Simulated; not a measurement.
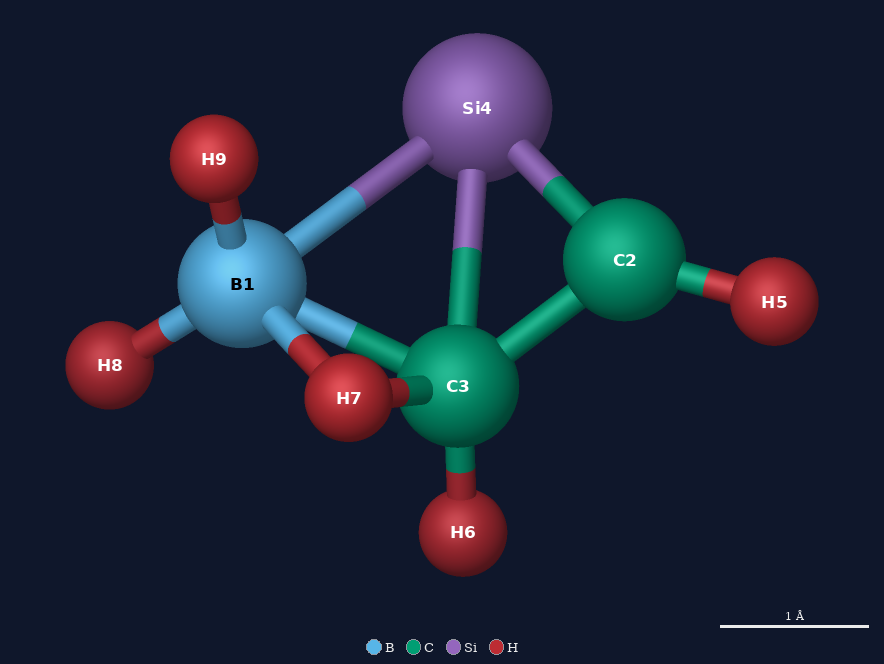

The atoms are numbered. Computed geometry: PBE0-D4/def2-TZVP optimisation. No frequency run is at hand to confirm it as a minimum.

Give these bond angles: B1–C3–C2, B1–C3–Si4, B1–C3–H6, B1–C3–H7, B1–Si4–C3, B1–H7–C3, C2–C3–H6, C2–C3–H7, C3–B1–Si4, C3–C2–Si4, Si4–B1–H9, Si4–C2–H5.

```csv
angle,degrees
B1–C3–C2,117.1
B1–C3–Si4,71.0
B1–C3–H6,115.4
B1–C3–H7,57.7
B1–Si4–C3,44.7
B1–H7–C3,75.4
C2–C3–H6,124.2
C2–C3–H7,116.0
C3–B1–Si4,64.3
C3–C2–Si4,81.0
Si4–B1–H9,90.8
Si4–C2–H5,144.2
```

The PBE0-D4/def2-TZVP run behind this (9 atoms in its input) took 29 s on 2 threads of Arm Neoverse V2. The host was shared, so the time is rough. The program was a development build.
